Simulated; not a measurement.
**CH5BOS: rigid scan of one bond length**

Wanted for CH5BOS: a rigid scan of one bond length.

All numbers are computed with an electronic-structure code, driven from Python. Level of theory: r2SCAN0/def2-SVP.

### Step 1. The system

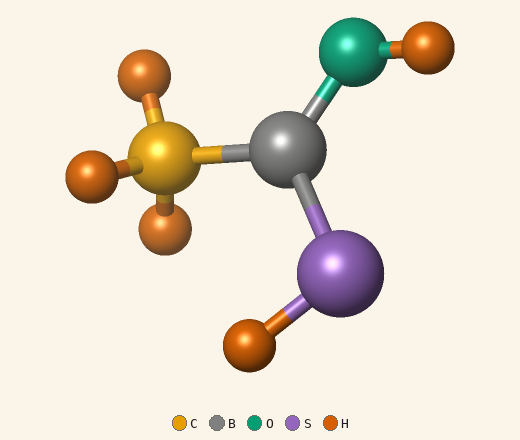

The starting structure, viewed from a chosen angle; carbon amber, boron grey, oxygen teal, sulfur purple, hydrogen orange.

The script holds or builds the structure itself.

### Step 2. The script

Contents of scan_ch5bos.py:

```python
"""Stretching a bond of CH5BOS, the rest held rigid."""

from dataclasses import dataclass
import warnings

import dft as az
from ase import Atoms
import numpy as np


@dataclass
class RunConfig:
    basis_set: str = "def2-SVP"
    xc: str = "r2scan0"


settings = RunConfig()

warnings.simplefilter("ignore", az.DeckWarning)

atoms = Atoms(["C", "B", "O", "S", "H", "H", "H", "H", "H"], positions=[
    (0.21769, 0.85792, -0.66519),
    (0.09693, -0.49814, 0.14741),
    (0.86358, -1.53507, -0.17889),
    (-1.09697, -0.64569, 1.52724),
    (-0.71163, 1.09499, -1.18059),
    (0.44027, 1.70143, -0.01405),
    (1.00293, 0.79831, -1.41305),
    (0.78221, -2.35242, 0.31396),
    (-1.59501, 0.57867, 1.46317),
])
molecule = az.Crystal.molecule_from_ase(atoms)

symbols = [site.symbol for site in molecule.cartesian_sites]
start = np.array([site.position_ang for site in molecule.cartesian_sites])
axis = (start[4] - start[0]) / np.linalg.norm(start[4] - start[0])
moving = [4]
lengths, energies = [0.958, 1.002, 1.045, 1.089, 1.132, 1.176, 1.219, 1.285], []
for length in lengths:
    xyz = start.copy()
    xyz[moving] += (length - np.linalg.norm(start[4] - start[0])) * axis
    point = az.Crystal.molecule()
    for symbol, place in zip(symbols, xyz):
        point = point.atom(symbol, place.tolist())
    model = (
        point.calculation()
        .basis(gaussian=settings.basis_set)
        .functional(settings.xc)
    )
    report = model.run().report
    energies.append(report["free_energy_ev"])
    print(f"r = {length:6.3f} A  E = {energies[-1]:.5f} eV  <S^2> = {abs(report['mean_field']['state']['spin_squared']):.3f}")

# quartic fit about the minimum
fit = np.polynomial.Polynomial.fit(lengths, np.array(energies) - min(energies), 4).convert()
roots = [r.real for r in fit.deriv().roots() if abs(r.imag) < 1e-9 and fit.deriv(2)(r.real) > 0]
r_e = min(roots, key=lambda r: abs(r - lengths[int(np.argmin(energies))]))
print(f"minimum of the fit at {r_e:.4f} A, force constant {fit.deriv(2)(r_e):.2f} eV/A^2")
```

### Step 3. The calls as engine input

The engine receives this input (first run):

```yaml
crystal:
  periodic: [false, false, false]
  atoms:
    - { symbol: C, position_ang: [0.21769, 0.85792, -0.66519] }
    - { symbol: B, position_ang: [0.09693, -0.49814, 0.14741] }
    - { symbol: O, position_ang: [0.86358, -1.53507, -0.17889] }
    - { symbol: S, position_ang: [-1.09697, -0.64569, 1.52724] }
    - { symbol: H, position_ang: [-0.5999922900957755, 1.0665111639833484, -1.118675830839068] }
    - { symbol: H, position_ang: [0.44027, 1.70143, -0.01405] }
    - { symbol: H, position_ang: [1.00293, 0.79831, -1.41305] }
    - { symbol: H, position_ang: [0.78221, -2.35242, 0.31396] }
    - { symbol: H, position_ang: [-1.59501, 0.57867, 1.46317] }
basis:
  gaussian:
    orbitals: def2-SVP
hamiltonian:
  xc: r2scan0
```

### Step 4. The run

Run with:

```bash
$ python scan_ch5bos.py
```

Output:

```text
r =  0.958 A  E = -14669.75630 eV  <S^2> = 0.000
r =  1.002 A  E = -14670.00883 eV  <S^2> = 0.000
r =  1.045 A  E = -14670.14556 eV  <S^2> = 0.000
r =  1.089 A  E = -14670.19702 eV  <S^2> = 0.000
r =  1.132 A  E = -14670.17962 eV  <S^2> = 0.000
r =  1.176 A  E = -14670.10803 eV  <S^2> = 0.000
r =  1.219 A  E = -14669.99751 eV  <S^2> = 0.000
r =  1.285 A  E = -14669.77104 eV  <S^2> = 0.000
minimum of the fit at 1.0976 A, force constant 34.35 eV/A^2
```

Run time: 26 s. Hardware: 1 thread of Arm Neoverse V2, shared host; peak memory 0.25 GiB.

### Step 5. Inputs of later runs

The engine's inputs for some of the other runs:

Run 2, against run 1:

```diff
@@ -8 +8 @@
-    - { symbol: H, position_ang: [-0.5999922900957755, 1.0665111639833484, -1.118675830839068] }
+    - { symbol: H, position_ang: [-0.6375476353611347, 1.076091551473189, -1.1395039900842863] }
```

Run 3, against run 1:

```diff
@@ -8 +8 @@
-    - { symbol: H, position_ang: [-0.5999922900957755, 1.0665111639833484, -1.118675830839068] }
+    - { symbol: H, position_ang: [-0.6742494500522811, 1.0854542028837153, -1.1598587820739312] }
```

Run 5, against run 1:

```diff
@@ -8 +8 @@
-    - { symbol: H, position_ang: [-0.5999922900957755, 1.0665111639833484, -1.118675830839068] }
+    - { symbol: H, position_ang: [-0.7485066100087868, 1.104397241784082, -1.2010417333087944] }
```

### Step 6. What each run gave

One row for each of the 8 runs:

```
run  distance (Å)  energy from run 4 (eV)  SCF cycles  CPU time (s)
  1          0.96                  0.4407          14           3.2
  2          1.00                  0.1882          14           3.2
  3          1.04                  0.0515          14           3.2
  4          1.09                  0.0000          14           3.2
  5          1.13                  0.0174          14           3.1
  6          1.18                  0.0890          14           3.2
  7          1.22                  0.1995          14           3.2
  8          1.28                  0.4260          14           3.1
```

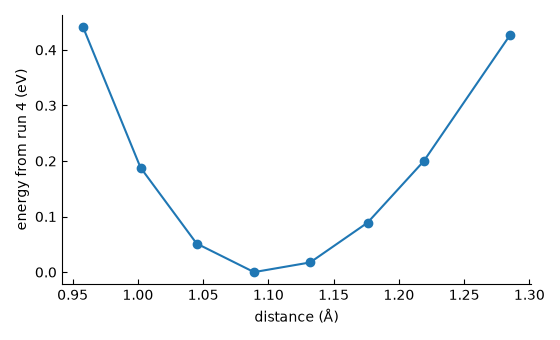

Energy against distance; lines join the points.

### Step 7. Summary of results

```
                        quantity     value
bond length at the fit's minimum  1.0976 Å
                   runs compared         8
                 range of energy  0.441 eV
      lowest point, distance (Å)      1.09
```

**Reading.** The lowest point, at 1.09, lies inside the range. The ends stand 0.441 and 0.426 eV above it. The distance scanned is the script's pair 0, 4. What to keep in mind:
- The rest of the molecule is held rigid at a force-field or estimated start geometry, and the basis set is modest; single-reference methods fail as a bond breaks.
- The orbitals are restricted, so S² is zero by construction.
